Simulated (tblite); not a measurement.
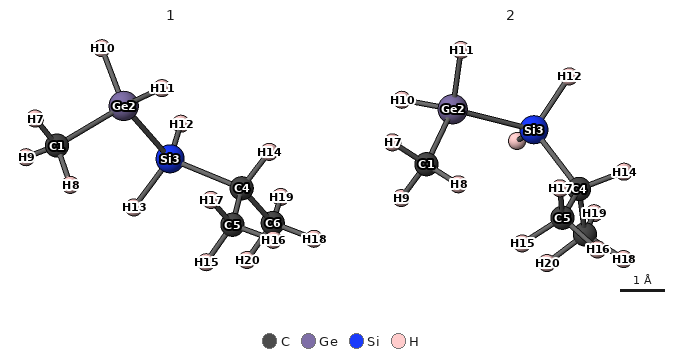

Two geometries of C4H14GeSi, drawn at one scale. One is the start of a relaxation, the other its converged end. Style: ball-and-stick. Shown from a free direction.

All numbers below come from tblite, GFN2-xTB geometry optimisation, gas phase. 

Question: Which of the two is the end point?

Answer: Structure 1 is the relaxed one. The largest moves after the best rigid fit, 2.03 Å, are those of H12 and H13. Largest moves by element: H 2.03 Å, Si 0.89 Å, C 0.82 Å, Ge 0.45 Å. Some distances before and after: Si3–C4 1.828 → 1.909 Å, C1–Ge2 1.896 → 1.974 Å, Ge2–Si3 2.270 → 2.344 Å, Ge2–H10 1.583 → 1.512 Å. Bond angles that change, for instance: Ge2–Si3–C4 118.0° → 110.4°, Si3–C4–C5 117.9° → 110.6°, Ge2–C1–H8 117.8° → 110.7°. Among other motions, groups turn about Ge2–Si3 by about 95°, Si3–C4 by about 60°, C1–Ge2 by about 20°. The energy falls by 68.6 kJ/mol in 237 geometry steps.

Time and hardware: the GFN2-xTB geometry optimisation behind this (20 atoms in its input) took 1.9 s of wall time on one thread of Arm Neoverse V1, with a peak memory of 0.18 GiB. The host was shared, so the time is rough.
